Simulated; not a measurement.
# CH5ClSi: what the fields show

Input file:

```
crystal:
  periodic: [false, false, false]
  atoms:
    - { symbol: Si, position_ang: [0.0, 0.0, 0.0] }
    - { symbol: C, position_ang: [0.0, 0.0, 1.87] }
    - { symbol: H, position_ang: [-0.9996, -0.3092, 2.2405] }
    - { symbol: H, position_ang: [0.7676, -0.7111, 2.2405] }
    - { symbol: H, position_ang: [0.232, 1.0203, 2.2405] }
    - { symbol: Cl, position_ang: [2.0086, 0.0, -0.7093] }
    - { symbol: H, position_ang: [-0.6877, 1.1914, -0.4862] }
    - { symbol: H, position_ang: [-0.6877, -1.1914, -0.4862] }
basis:
  gaussian: { orbitals: def2-SVPD }
hamiltonian:
  xc: b3lyp
relax:
  f_tol: 0.02
  max_steps: 40
output:
  orbitals: {}
```

Run with:

```sh
dft run input.yaml --threads 2 --pin off --max-ram 3072MiB --backend cpu --events-out ev --progress --plain --runs-dir out
```

The fields are those of the run's last geometry, not of the input's.

Computed with an electronic-structure code, RKS B3LYP/def2-SVPD.

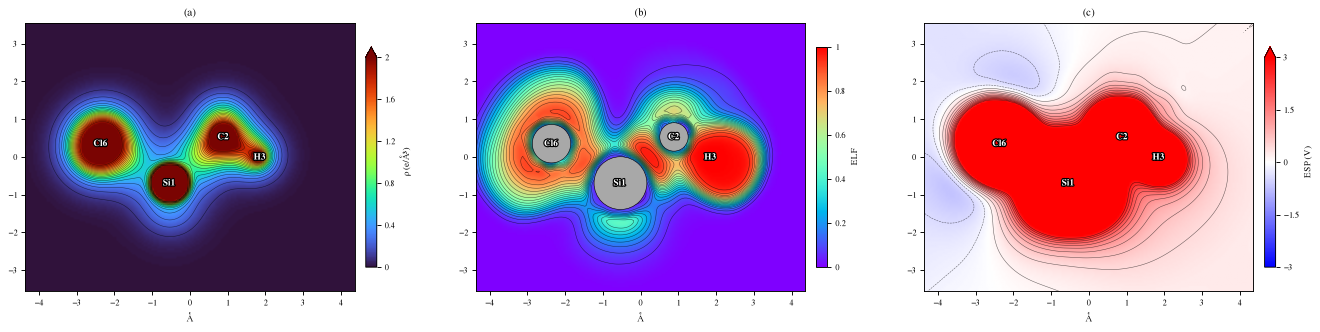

Figure 1. (a) total electron density; (b) ELF; (c) electrostatic potential on the plane of atoms Si1, C2 and H3. Grey discs cover the atomic cores in the ELF map.

Read the bonding off the picture.

Answer.
- Atoms in the plane: Si, C, H and Cl.
- C–Si (1.87 Å): the density is about 0.97 e/Å³ at the midpoint; the ELF peaks at about 0.95 between the atoms: localised, covalent bonding.
- Si–Cl (2.11 Å): the density is about 0.79 e/Å³ at the midpoint; the ELF peaks at about 0.90 between the atoms: a shared but strongly polarised pair.
- C–H (1.10 Å): ρ is about 1.9 e/Å³ halfway; the ELF climbs to about 1 towards the hydrogen, as it does in any bond to H; an ordinary covalent bond to hydrogen.
- The ELF also peaks beside Cl6, away from the bonds: lone-pair regions.
- In this plane, outside the dense part of the molecule, the potential is most negative (−0.7 V) near Cl6.

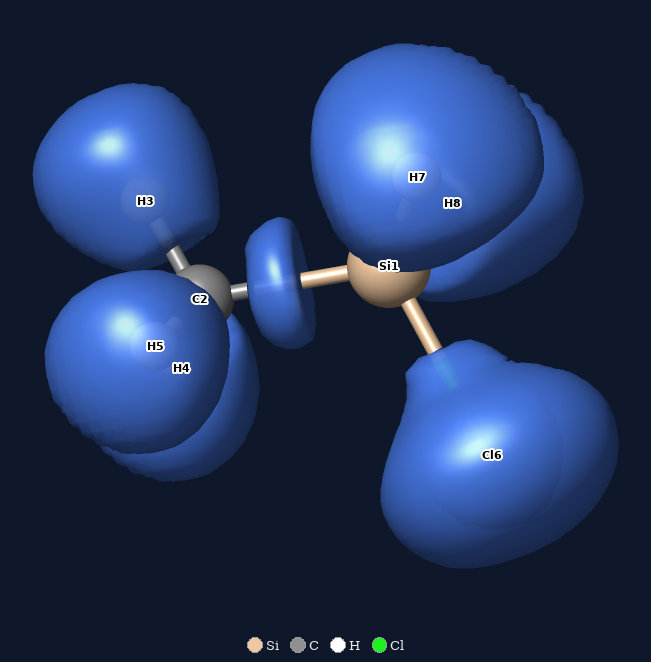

Figure 2. Isosurface of the electron localisation function at 0.8 (blue), seen across its widest extent. Only the valence region is drawn (cores and ρ < 0.01 e/Å³ removed).

Describe the localisation domains.

Answer. At this value the surface marks out one region between bonded C–Si atoms (shared pairs), five regions around hydrogen nuclei and one region on Cl in which the atom's valence shell and bonds are merged.

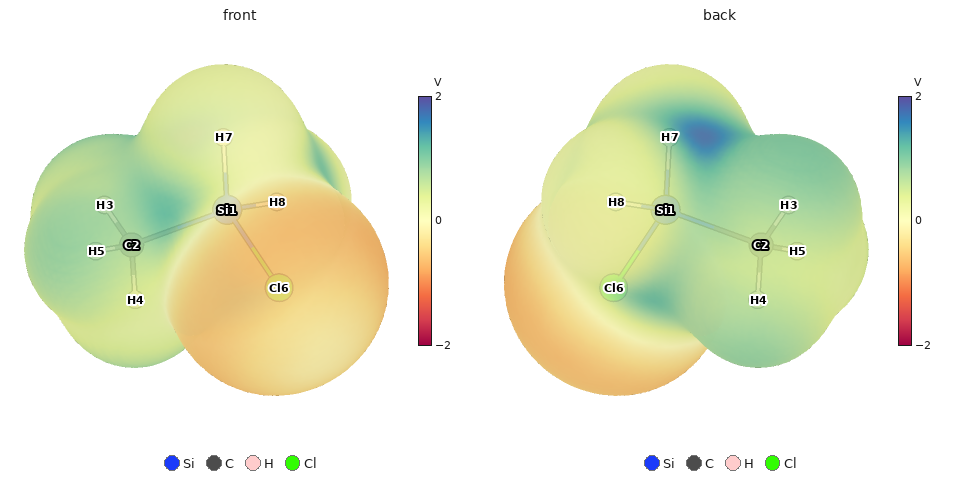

Figure 3. The molecular electrostatic potential painted on the density surface at 0.002 e/bohr³, seen from the front and from behind; red is negative and blue positive.

Describe the electrostatic potential map.

Answer. The most negative region (about −0.7 V, or −16 kcal/mol for a unit charge) lies over Cl6, the most positive (about +1.6 V, or +37 kcal/mol for a unit charge) over Si1.

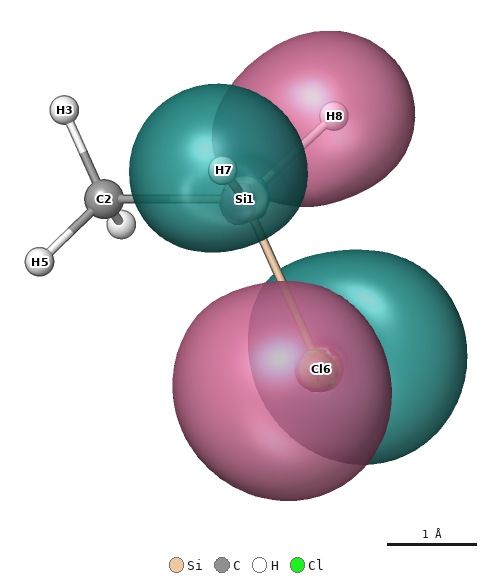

Figure 4. The HOMO−1 at ±0.08 Å⁻³ᐟ² (teal and pink are the two phases), seen at a tilt.

What is the character of this orbital?

Answer. It lies mainly on Cl6 (about 70 %), Si1 (about 15 %), H7 (about 10 %) and H8 (about 10 %); largely a lone pair of Cl6. Its energy is −8.54 eV.

Run time: the B3LYP/def2-SVPD relaxation behind this (8 atoms in its input) needed 16 s of wall time on 2 threads of Arm Neoverse V1, with a peak memory of 0.23 GiB. The host was shared with other jobs. The program was a development build.
